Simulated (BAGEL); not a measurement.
# triplet SiBr2 at 3 levels

We compute a comparison of 3 runs (UHF/STO-3G, ROHF/6-31G*, ROHF/aug-cc-pVDZ) of triplet SiBr2. 

The results are computed with BAGEL 1.2.2.

**1. The molecule**

The species is SiBr2 (3 atoms), meant as a triplet with charge 0. As SMILES of the parent species, `Br[Si]Br`. Geometry: relaxed at GFN2-xTB. That shape belongs to the parent species and isn't relaxed for this state.

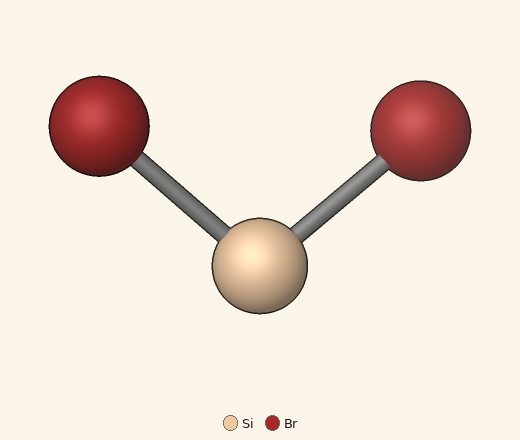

Viewed from a chosen angle; silicon light orange, bromine red.

**2. A single-point energy at UHF/STO-3G (density fitting with qzvpp-jkfit) (run 1)**

The input, input.json:

```json
{ "bagel" : [

{
  "title" : "molecule",
  "basis" : "sto-3g",
  "df_basis" : "qzvpp-jkfit",
  "angstrom" : true,
  "geometry" : [
    { "atom" : "Si", "xyz" : [       0.005490,      -0.007080,      -0.966190 ] },
    { "atom" : "Br", "xyz" : [       1.730570,      -0.019010,       0.492120 ] },
    { "atom" : "Br", "xyz" : [      -1.736060,       0.026090,       0.474080 ] }
  ]
},

{
  "title" : "uhf",
  "nopen" : 2
},

{
  "title" : "print",
  "file" : "orbitals.molden",
  "orbitals" : true
}

]}
```

Command:

```console
$ BAGEL_NUM_THREADS=1 BAGEL input.json > input.out
```

The log of the run:

```text
* using 1 threads per process

  ===============================================================
  ===============================================================

  *** Geometry ***

  { "atom" : "Si", "xyz" : [      0.010375,     -0.013379,     -1.825834 ] },
  { "atom" : "Br", "xyz" : [      3.270303,     -0.035924,      0.929972 ] },
  { "atom" : "Br", "xyz" : [     -3.280678,      0.049303,      0.895881 ] },

  Number of auxiliary basis functions:      660

  Since a DF basis is specified, we compute 2- and 3-index integrals:
    o Being stored without compression. Storage requirement is 0.011 GB

  Number of basis functions:       45
  Number of electrons      :       84

    * METHOD: MOLECULE                             0.25

  *** Open-shell HF ***

  === Nuclear Repulsion ===
   416.4878840710

      * DIIS with orbital gradients will be used.

  === UHF iteration (sto-3g) ===
      0      -5374.88304027          0.01083503           0.13
      1      -5374.92699713          0.00217787           0.14
      2      -5374.93006654          0.00095859           0.14
      3      -5374.93081024          0.00054084           0.12
      4      -5374.93128715          0.00011467           0.14
      5      -5374.93135159          0.00003612           0.18
      6      -5374.93135919          0.00000661           0.16
      7      -5374.93135940          0.00000227           0.13
      8      -5374.93135945          0.00000049           0.13
      9      -5374.93135945          0.00000007           0.11
     10      -5374.93135945          0.00000003           0.13
     11      -5374.93135945          0.00000002           0.13
     12      -5374.93135945          0.00000000           0.13
    * SCF iteration converged.

    * S^2 (UHF) is 2.0038

    * Permanent dipole moment:
           (   -0.008813,     0.010404,     1.418417) a.u.

    * METHOD: UHF                                  1.89

    * METHOD: PRINT                                0.00

  ===============================================================
```

Wall time 2.3 s (1 thread of Intel Xeon 6975P-C (Granite Rapids), shared host); peak memory 0.11 GiB.

**3. The energy at ROHF/6-31G(d) (density fitting with qzvpp-jkfit, spherical functions) (run 2)**

The input, calc.json:

```json
{ "bagel": [

{
  "title": "molecule",
  "basis": "6-31gs.json",
  "df_basis": "qzvpp-jkfit",
  "angstrom": true,
  "geometry": [
    { "atom": "Si", "xyz": [       0.005490,      -0.007080,      -0.966190 ] },
    { "atom": "Br", "xyz": [       1.730570,      -0.019010,       0.492120 ] },
    { "atom": "Br", "xyz": [      -1.736060,       0.026090,       0.474080 ] }
  ]
},

{ "title": "rohf", "nopen": 2 },

{ "title": "print", "file": "orbitals.molden", "orbitals": true }

]}
```

The basis set 6-31G* is read from a file made from the Basis Set Exchange's data (not shown).

Command:

```console
$ BAGEL_NUM_THREADS=1 BAGEL calc.json > calc.out
```

The log of the run:

```text
* using 1 threads per process

  ===============================================================
  ===============================================================

  *** Geometry ***

  { "atom" : "Si", "xyz" : [      0.010375,     -0.013379,     -1.825834 ] },
  { "atom" : "Br", "xyz" : [      3.270303,     -0.035924,      0.929972 ] },
  { "atom" : "Br", "xyz" : [     -3.280678,      0.049303,      0.895881 ] },

  Number of auxiliary basis functions:      660

  Since a DF basis is specified, we compute 2- and 3-index integrals:
    o Being stored without compression. Storage requirement is 0.036 GB

  Number of basis functions:       82
  Number of electrons      :       84

    * METHOD: MOLECULE                             0.35

  *** Open-shell HF ***

  === Nuclear Repulsion ===
   416.4878840710

      * DIIS with orbital gradients will be used.

  === ROHF iteration (6-31gs.json) ===
      0      -5433.03817730          0.01451712           0.34
      1      -5433.09638360          0.00900947           0.27
      2      -5433.11248938          0.00546392           0.27
      3      -5433.11866966          0.00106431           0.26
      4      -5433.12004470          0.00045776           0.34
      5      -5433.12049456          0.00015243           0.28
[... 7 lines of this table left out ...]
     13      -5433.12067414          0.00000002           0.28
     14      -5433.12067414          0.00000001           0.35
    * SCF iteration converged.

    * S^2 (ROHF) is 2.0000

    * Permanent dipole moment:
           (   -0.007357,     0.007117,     0.967944) a.u.

    * METHOD: ROHF                                 4.63

    * METHOD: PRINT                                0.01

  ===============================================================
```

Wall time 5.4 s (1 thread of Intel Xeon 6975P-C (Granite Rapids), shared host); peak memory 0.18 GiB.

**4. The energy at ROHF/aug-cc-pVDZ (density fitting with qzvpp-jkfit) (run 3)**

Changes to input.json since step 2:

```diff
@@ -4,3 +4,3 @@
   "title" : "molecule",
-  "basis" : "sto-3g",
+  "basis" : "aug-cc-pvdz.json",
   "df_basis" : "qzvpp-jkfit",
@@ -14,12 +14,5 @@
 
-{
-  "title" : "uhf",
-  "nopen" : 2
-},
+{ "title" : "rohf", "nopen" : 2 },
 
-{
-  "title" : "print",
-  "file" : "orbitals.molden",
-  "orbitals" : true
-}
+{ "title" : "print", "file" : "orbitals.molden", "orbitals" : true }
```

The basis set aug-cc-pVDZ is read from a file made from the Basis Set Exchange's data (not shown).

Command:

```console
$ BAGEL_NUM_THREADS=1 BAGEL input.json > input.out
```

The log of the run:

```text
* using 1 threads per process

  ===============================================================
  ===============================================================

  *** Geometry ***

  { "atom" : "Si", "xyz" : [      0.010375,     -0.013379,     -1.825834 ] },
  { "atom" : "Br", "xyz" : [      3.270303,     -0.035924,      0.929972 ] },
  { "atom" : "Br", "xyz" : [     -3.280678,      0.049303,      0.895881 ] },

  Number of auxiliary basis functions:      660

  Since a DF basis is specified, we compute 2- and 3-index integrals:
    o Being stored without compression. Storage requirement is 0.052 GB

  Number of basis functions:       99
  Number of electrons      :       84

    * METHOD: MOLECULE                             0.41

  *** Open-shell HF ***

  === Nuclear Repulsion ===
   416.4878840710

      * DIIS with orbital gradients will be used.

  === ROHF iteration (aug-cc-pvdz.json) ===
      0      -5433.58787019          0.01867884           0.40
      1      -5433.67222464          0.01303465           0.34
      2      -5433.70029263          0.00749561           0.34
      3      -5433.71234608          0.00128489           0.35
      4      -5433.71410838          0.00052734           0.34
      5      -5433.71463456          0.00017879           0.33
[... 7 lines of this table left out ...]
     13      -5433.71481493          0.00000001           0.34
     14      -5433.71481493          0.00000001           0.33
    * SCF iteration converged.

    * S^2 (ROHF) is 2.0000

    * Permanent dipole moment:
           (   -0.005862,     0.005163,     0.701238) a.u.

    * METHOD: ROHF                                 5.49

    * METHOD: PRINT                                0.01

  ===============================================================
```

Wall time 6.3 s (1 thread of Intel Xeon 6975P-C (Granite Rapids), shared host); peak memory 0.21 GiB.

**5. All runs side by side**

```csv
run,level,energy (Eh),dipole moment (D),⟨S²⟩,wall time
1,UHF/STO-3G (density fitting with qzvpp-jkfit),-5374.931359,3.61,2.004,2.3 s
2,"ROHF/6-31G* (density fitting with qzvpp-jkfit, spherical functions)",-5433.120674,2.46,2.000,5.4 s
3,ROHF/aug-cc-pVDZ (density fitting with qzvpp-jkfit),-5433.714815,1.78,2.000,6.3 s
```

**6. What came out**

| quantity | value |
| --- | --- |
| run 3: total energy | -5433.71481 Eh |
| run 3: dipole moment | 1.78 D |
| run 3: ⟨S²⟩ | 2.000 |

**Reading.** The dipole moment (its size) runs from 1.78 D (ROHF/aug-cc-pVDZ) to 3.61 D (UHF/STO-3G). The two ends differ in method and basis. In run 1 the basis is minimal, so the values are rough. All runs together took 14 s, the longest 6.3 s.
